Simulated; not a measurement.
**Run report: HfSeS, single-point calculation (part 1 of 2)**

- system: HfSeS (slab, 3 atoms in the cell)
- method: DFT, HSE06, plane waves, PAW, no spin polarisation (unnamed code)

The geometry comes from this level: r2SCAN. Figures and captions count atoms from 1; the log counts them from 0 in places.

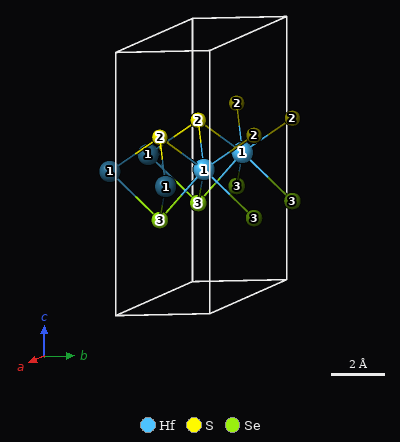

*The input geometry (ball-and-stick view of the 2 × 1 repeat of the cell, with the vacuum cut short, seen slightly off an axis; neighbours outside the cell are drawn fainter; atoms are numbered from 1 in the order of the input).*

Near neighbours in the crystal (not all of them lie inside the picture): Hf has 3 S at 2.56 Å and 3 Se at 2.70 Å; S has 3 Hf at 2.56 Å; Se has 3 Hf at 2.70 Å.

The input
```yaml
crystal:
  lattice:
    - [3.6046180484, 0.0, 0.0]
    - [-1.8023090242, 3.1216908008, 0.0]
    - [0.0, 0.0, 31.1269876384]
  atoms:
    - { symbol: Hf, position: [0.3333333333, 0.6666666667, 0.291482152] }
    - { symbol: S, position: [0.6666666667, 0.3333333333, 0.3395893063] }
    - { symbol: Se, position: [0.6666666667, 0.3333333333, 0.2363430282] }
  periodic: [true, true, false]
kpoints:
  mp_grid: { grid: [6, 6, 1] }
  band_path:
    path:
      - [0.0, 0.0, 0.0]
      - [0.5, 0.0, 0.0]
      - [0.3333333333, 0.3333333333, 0.0]
      - [-0.114583, 0.229167, 0.0]
      - [0.0, 0.411458, 0.0]
      - [0.4, 0.0, 0.0]
    npoints: 1
hamiltonian:
  xc: hse06
scf:
  occupations: { method: fixed }
  n_extra_bands: 4
output:
  forces: true
  stress: true
  eigenvalues: true
  write_density: true
  write_potential: true
  elf: true
  volumetric_format: npy
```

Run on 1 × NVIDIA H100 80GB HBM3, 2 threads of AMD EPYC (Zen 3), 1656 GiB of memory available, shared host.

Log
```
Warning: output.stress: scf.convergence.dr2_threshold = 1e-7 eV (the SCF's general default) is looser than the 3e-10 eV advised for a printed stress (1e-10 eV for each atom of the cell: 3). What an SCF threshold leaves in a stress goes as its square root, and in the free energy as the threshold itself, and one threshold admits the most on a small cell: of the crystals measured, under no hybrid functional and no lock of the moments, on runs that ended without the residual-converged pass, on stresses that held no estimate of that error, the worst erred by over 100 MPa in a component at 1e-7 eV an atom and by under 5 at 1e-10. Set scf.convergence.dr2_threshold to 3e-10 eV or tighter. The threshold is an SCF's pass mark: one that does not reach it within its budget of iterations ends unconverged, or closes short of it on a stop that the run arms, and scf.convergence.dr2_threshold's page says what that costs each kind of run
Warning: output.stress: scf.exx.energy_threshold = 1e-6 eV is looser than the 3e-8 eV advised for a stress under a hybrid functional (1e-8 eV for each atom of the cell: 3). Every SCF of the exchange loop can meet its threshold on dr2 while the loop round them stops early: no threshold on dr2 bounds what that leaves in the stress. Set scf.exx.energy_threshold to 3e-8 eV or tighter. The threshold is the loop's pass mark: a loop that does not reach it within its budget of cycles ends unconverged, and scf.exx.energy_threshold's page has the law
scf.n_extra_bands = 4 over 24 filled bands (N_el = 48.0): the run solves 28 bands
Engine: dft, x86_64-unknown-linux-gnu
Pseudopotentials: kind: paw
Pseudopotential: Hf, paw, valence charge 26, recommended cutoff 420 eV (normal), Hf.paw
Pseudopotential: S, paw, valence charge 6, recommended cutoff 420 eV (normal), S.paw
Pseudopotential: Se, paw, valence charge 16, recommended cutoff 420 eV (normal), Se.paw
Functional definition: HSE06
  parameter a = 0.25
  parameter omega = 0.11/bohr
  exchange = pbe_x - a*pbe_x_sr(omega) + a*exact_x_sr(omega)
  correlation = pbe_c
davidson cushion auto → on  (no smearing: the cushion is to keep the highest requested band from converging to the state above it; pin scf.eigensolver.cushion to override)
Crystal: 3 atoms, lattice volume = 350.257 Å³
Basis set: ecut = 420 eV, 6741 PW (Γ), exchange–correlation on 50×50×432 points (8 copies of the dense FFT grid, shifted against one another)
Bands: 28, of which v1, the nominal top of the filled ones, is band 24 counted from 1 (23 counted from 0)
Symmetry: 6 space group operations
Space group: P3m1 (ITA 156), of the structure as read, at distance tolerance 7.0e-5 Å
k-points: 7 of 36 (time reversal used)
Non-local potential: Hf, projectors of the file, l = 0: 3, l = 1: 2, l = 2: 2, l = 3: 3
Non-local potential: S, projectors of the file, l = 0: 2, l = 1: 2, l = 2: 2
Non-local potential: Se, projectors of the file, l = 0: 2, l = 1: 2, l = 2: 3, l = 3: 1
PAW form: soft (Blöchl's): semilocal exchange-correlation on the pseudo side does not see the compensation charge
PAW frozen core: Hf, regenerated for the run's functional, and the local potential with it (the file was generated under x = pbe(κ = 0.804, μ = 0.2195149727645171), c = pbe(β = 0.06672455060314922))
PAW frozen core: S, regenerated for the run's functional, and the local potential with it (the file was generated under x = pbe(κ = 0.804, μ = 0.2195149727645171), c = pbe(β = 0.06672455060314922))
PAW frozen core: Se, regenerated for the run's functional, and the local potential with it (the file was generated under x = pbe(κ = 0.804, μ = 0.2195149727645171), c = pbe(β = 0.06672455060314922))
PAW one-centre angular grid: Hf, 590 points (default); XC on 64 Gauss nodes
PAW one-centre angular grid: S, 110 points (default); XC on 64 Gauss nodes
PAW one-centre angular grid: Se, 590 points (default); XC on 64 Gauss nodes
Initial density: superposition of atomic densities (neutral atoms: chi_scale 0, normalization atom), corrected by the library's trained network
Initial wavefunctions: pseudopotential atomic-orbital guess
Functional: x = pbe(κ = 0.804, μ = 0.2195149727645171), c = pbe(β = 0.06672455060314922), warm-up for x = pbe(κ = 0.804, μ = 0.2195149727645171) + 0.25 (exact − pbe) at short range (hse, ω = 0.20786987370883472 Å⁻¹), c = pbe(β = 0.06672455060314922); HSE06 as pw.x's `hse` composes it (authors' and Libxc's form: `xc: wpbeh`)
SCF iter   1: F=—  HF=-22096.278891 eV  |F-HF|=—  |Δ(HF+E_count)|=         —  Δρ=1.85e-3  dr2=3.68e-2  ethr=1.77e-3  ⟨swp⟩=7.6  Hψ=856  notcnv=0
preconditioner: auto → none  [insulator: Δε(μ)=1.076 eV  Ē_g=11.519 eV  n_scr=18 (ndim 8)  ℏωp=10.9 eV  f_vac=0.783]
SCF iter   2: F=—  HF=-22096.333431 eV  |F-HF|=—  |Δ(HF+E_count)|=   5.45e-2  Δρ=3.53e-3  dr2=5.61e-1  ethr=7.67e-5  ⟨swp⟩=6.3  Hψ=612  notcnv=0
SCF iter   3: F=—  HF=-22096.283822 eV  |F-HF|=—  |Δ(HF+E_count)|=   4.96e-2  Δρ=8.45e-4  dr2=8.81e-3  ethr=7.67e-5  ⟨swp⟩=5.0  Hψ=537  notcnv=0
iter 4 solved again at ethr=6.06e-7 eV; its pass at ethr=1.83e-5 eV (dr2=2.91e-4 eV) is discarded
SCF iter   4: F=—  HF=-22096.284673 eV  |F-HF|=—  |Δ(HF+E_count)|=   8.51e-4  Δρ=2.93e-4  dr2=3.42e-4  ethr=6.06e-7  ⟨swp⟩=4.4  Hψ=1085  notcnv=0
eigensolver tolerance schedule calibrated: the retry pair's looser diagonalisation under-reported the residual by θ = 0.15 (0.10/decade); ethr = c·dr2/N_el runs at the constant in force after the calibration composes with the one it found (an armed cap, an earlier calibration), c = 9.7e-2
SCF iter   5: F=—  HF=-22096.284953 eV  |F-HF|=—  |Δ(HF+E_count)|=   2.79e-4  Δρ=1.23e-4  dr2=1.43e-4  ethr=6.06e-7  ⟨swp⟩=4.3  Hψ=553  notcnv=0
SCF iter   6: F=-22096.284947 eV  HF=-22096.284950 eV  |F-HF|=3.20e-6  |Δ(HF+E_count)|=   2.74e-6  Δρ=5.87e-5  dr2=1.50e-5  ethr=2.90e-7  ⟨swp⟩=3.9  Hψ=485  notcnv=0
SCF 1 stopped early in 6 iterations: F = -22096.284947 eV  dr2 = 1.50e-5
  greatest PAW one-centre occupation: 1.000 electrons in one spin orbital (limit 2), on the Se atom at site 2 (counted from 0), in its partial waves of l = 2
Initial density: handed on by an earlier stage of this run
Initial wavefunctions: those handed on with the density
Functional: x = pbe(κ = 0.804, μ = 0.2195149727645171) + 0.25 (exact − pbe) at short range (hse, ω = 0.20786987370883472 Å⁻¹), c = pbe(β = 0.06672455060314922); HSE06 as pw.x's `hse` composes it (authors' and Libxc's form: `xc: wpbeh`)
Exchange kernel: α = 0.2500, screened, ω = 0.2079 Å⁻¹, Wigner–Seitz truncation, v(0) = 1046.3126 eV·Å³, q-mesh 6×6×1, nearest image of the exchange supercell L = 21.63 Å, pair-density grid 18×18×135, without the augmentation charges, whose exchange is taken in its separable form by FFT convolution over the k-point mesh (sized by the pseudopotential files, 24×24×216 at the most), smooth part of the exact exchange by density-matrix convolution in up to 7.98 GiB of GPU memory as planned if the GPU has room (build and FFT work areas not counted)
Frozen-core exchange: fock
SCF iter   1: F=—  HF=-22098.936421 eV  |F-HF|=—  |Δ(HF+E_count)|=         —  Δρ=2.90e-3  dr2=8.46e-2  ethr=3.13e-7  ⟨swp⟩=11.3  Hψ=1294  notcnv=0
preconditioner: auto → none  [insulator: Δε(μ)=1.832 eV  Ē_g=14.528 eV  n_scr=18 (ndim 8)  ℏωp=10.9 eV  f_vac=0.782]
SCF iter   2: F=—  HF=-22098.882846 eV  |F-HF|=—  |Δ(HF+E_count)|=   5.36e-2  Δρ=2.25e-3  dr2=6.16e-2  ethr=3.13e-7  ⟨swp⟩=8.0  Hψ=1047  notcnv=0  defer=3
SCF iter   3: F=—  HF=-22098.873503 eV  |F-HF|=—  |Δ(HF+E_count)|=   9.34e-3  Δρ=1.18e-3  dr2=1.61e-2  ethr=3.13e-7  ⟨swp⟩=7.6  Hψ=934  notcnv=0  defer=3
SCF iter   4: F=—  HF=-22098.887505 eV  |F-HF|=—  |Δ(HF+E_count)|=   1.40e-2  Δρ=7.92e-4  dr2=5.19e-3  ethr=3.13e-7  ⟨swp⟩=5.9  Hψ=861  notcnv=0
SCF iter   5: F=—  HF=-22098.886022 eV  |F-HF|=—  |Δ(HF+E_count)|=   1.48e-3  Δρ=3.26e-4  dr2=3.38e-4  ethr=3.13e-7  ⟨swp⟩=5.0  Hψ=701  notcnv=0
SCF iter   6: F=—  HF=-22098.886519 eV  |F-HF|=—  |Δ(HF+E_count)|=   4.97e-4  Δρ=1.69e-4  dr2=2.64e-4  ethr=3.13e-7  ⟨swp⟩=4.7  Hψ=640  notcnv=0
SCF iter   7: F=—  HF=-22098.886467 eV  |F-HF|=—  |Δ(HF+E_count)|=   5.24e-5  Δρ=4.98e-5  dr2=2.41e-5  ethr=3.13e-7  ⟨swp⟩=3.0  Hψ=496  notcnv=0
SCF iter   8: F=-22098.886464 eV  HF=-22098.886464 eV  |F-HF|=9.04e-9  |Δ(HF+E_count)|=   2.63e-6  Δρ=6.11e-6  dr2=3.24e-6  ethr=4.26e-8  ⟨swp⟩=4.0  Hψ=490  notcnv=0
SCF 2 stopped early in 8 iterations: F = -22098.886464 eV  dr2 = 3.24e-6
  Residual-converged pass: ⟨swp⟩=6.0  Hψ=845  notcnv=0  max |occ|·‖R‖ = 6.6e-6 eV (tolerance 6.7e-6 eV)  dr2=3.26e-6  dr2_onsite=4.32e-8  max |Δocc| = 0.0e0
  greatest PAW one-centre occupation: 1.002 electrons in one spin orbital (limit 2), on the Hf atom at site 0 (counted from 0), in its partial waves of l = 0
hybrid outer 1: dexx = +1.850e-2 eV, tail = 1.13e-3 eV
Exchange kernel: α = 0.2500, screened, ω = 0.2079 Å⁻¹, Wigner–Seitz truncation, v(0) = 1046.3126 eV·Å³, q-mesh 6×6×1, nearest image of the exchange supercell L = 21.63 Å, pair-density grid 18×18×135, without the augmentation charges, whose exchange is taken in its separable form by FFT convolution over the k-point mesh (sized by the pseudopotential files, 24×24×216 at the most), smooth part of the exact exchange by density-matrix convolution in up to 7.98 GiB of GPU memory as planned if the GPU has room (build and FFT work areas not counted)
Frozen-core exchange: fock
SCF iter   1: F=—  HF=-22098.886463 eV  |F-HF|=—  |Δ(HF+E_count)|=         —  Δρ=6.21e-5  dr2=5.30e-5  ethr=1.18e-5  ⟨swp⟩=2.1  Hψ=435  notcnv=0
preconditioner: auto → none  [insulator: Δε(μ)=1.764 eV  Ē_g=14.228 eV  n_scr=18 (ndim 8)  ℏωp=10.9 eV  f_vac=0.783]
SCF iter   2: F=—  HF=-22098.886458 eV  |F-HF|=—  |Δ(HF+E_count)|=   5.09e-6  Δρ=2.02e-5  dr2=1.36e-6  ethr=7.51e-8  ⟨swp⟩=4.1  Hψ=603  notcnv=0
SCF iter   3: F=—  HF=-22098.886461 eV  |F-HF|=—  |Δ(HF+E_count)|=   2.69e-6  Δρ=1.37e-5  dr2=1.19e-6  ethr=1.87e-9  ⟨swp⟩=5.6  Hψ=682  notcnv=0
SCF iter   4: F=—  HF=-22098.886461 eV  |F-HF|=—  |Δ(HF+E_count)|=   2.52e-7  Δρ=3.53e-6  dr2=3.62e-8  ethr=1.87e-9  ⟨swp⟩=4.0  Hψ=500  notcnv=0
SCF iter   5: F=—  HF=-22098.886461 eV  |F-HF|=—  |Δ(HF+E_count)|=   7.01e-8  Δρ=1.56e-6  dr2=1.61e-8  ethr=5.63e-11  ⟨swp⟩=7.1  Hψ=603  notcnv=0
SCF iter   6: F=-22098.886461 eV  HF=-22098.886461 eV  |F-HF|=3.82e-10  |Δ(HF+E_count)|=   2.48e-9  Δρ=2.62e-7  dr2=4.22e-10  ethr=3.12e-11  ⟨swp⟩=3.4  Hψ=490  notcnv=0
SCF 3 converged in 6 iterations: F = -22098.886461 eV  dr2 = 4.22e-10
  Residual-converged pass: ⟨swp⟩=5.0  Hψ=778  notcnv=0  max |occ|·‖R‖ = 5.1e-7 eV (tolerance 5.4e-7 eV)  dr2=4.28e-10  dr2_onsite=4.66e-11  max |Δocc| = 0.0e0
hybrid outer 2: dexx = +3.085e-6 eV, tail = 9.56e-8 eV, Δε = 8.63e-3 eV (about 2.86e-4 eV left of the loop's levels), ΔF = 2.66e-2 eV/Å (tail 4.13e-3)
Exchange kernel: α = 0.2500, screened, ω = 0.2079 Å⁻¹, Wigner–Seitz truncation, v(0) = 1046.3126 eV·Å³, q-mesh 6×6×1, nearest image of the exchange supercell L = 21.63 Å, pair-density grid 18×18×135, without the augmentation charges, whose exchange is taken in its separable form by FFT convolution over the k-point mesh (sized by the pseudopotential files, 24×24×216 at the most), smooth part of the exact exchange by density-matrix convolution in up to 7.98 GiB of GPU memory as planned if the GPU has room (build and FFT work areas not counted)
Frozen-core exchange: fock
SCF iter   1: F=—  HF=-22098.886461 eV  |F-HF|=—  |Δ(HF+E_count)|=         —  Δρ=1.53e-6  dr2=1.07e-8  ethr=9.96e-10  ⟨swp⟩=6.3  Hψ=500  notcnv=0
preconditioner: auto → none  [insulator: Δε(μ)=1.765 eV  Ē_g=14.230 eV  n_scr=18 (ndim 8)  ℏωp=10.9 eV  f_vac=0.783]
SCF iter   2: F=-22098.886461 eV  HF=-22098.886461 eV  |F-HF|=1.20e-10  |Δ(HF+E_count)|=  5.97e-10  Δρ=4.85e-7  dr2=6.18e-10  ethr=1.95e-11  ⟨swp⟩=4.1  Hψ=598  notcnv=0
SCF 4 converged in 2 iterations: F = -22098.886461 eV  dr2 = 6.18e-10
  Residual-converged pass: ⟨swp⟩=4.0  Hψ=627  notcnv=0  max |occ|·‖R‖ = 6.3e-7 eV (tolerance 6.4e-7 eV)  dr2=6.22e-10  dr2_onsite=1.67e-10  max |Δocc| = 0.0e0
```

The HSE06 single point behind this (3 atoms in its input) took 74 s of wall time on one NVIDIA H100 GPU, with 2 threads of AMD EPYC 7R13 (Zen 3). The machine was shared, so the time is rough. The unnamed code was a development build.
